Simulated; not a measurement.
# Band gap in an electric field: alpha-Al₂Se₃ ferroelectric layer monolayer

Runs of an alpha-Al₂Se₃ ferroelectric layer monolayer, by PBE; each point is a run of its own.

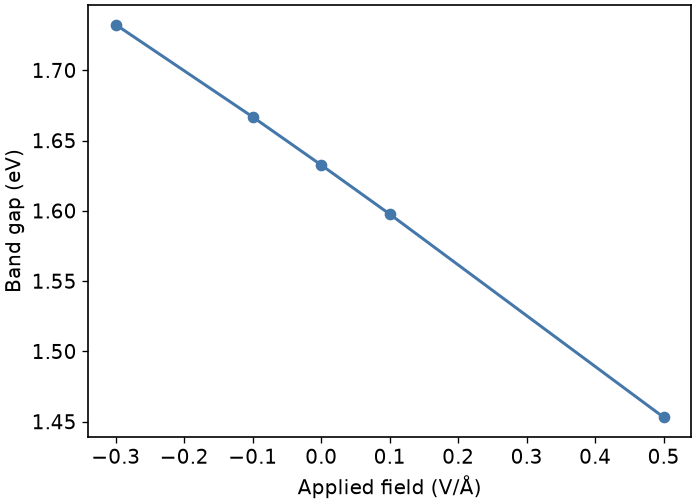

Without a field the gap is 1.63 eV; at 0.5 V/Å it is 1.45 eV.

| Applied field (V/Å) | Band gap (eV) |
| --- | --- |
| −0.3 | 1.73 |
| −0.1 | 1.67 |
| 0 | 1.63 |
| 0.1 | 1.60 |
| 0.5 | 1.45 |

Unless a measurement is named, the values are calculated.

Measured cost of this study's runs, whether or not they are used above (PBE-D3(BJ), Al2Se3, 5 atoms, k-mesh 12×12×1, cutoff 420 eV), all on 4 threads of Intel Xeon Platinum 8488C (Sapphire Rapids), shared host:

| run | runs | wall time |
| --- | --- | --- |
| SCF, bands and DOS | 2 | 16 to 17 s each |
| SCF and bands | 3 | 7.1 to 8 s each |
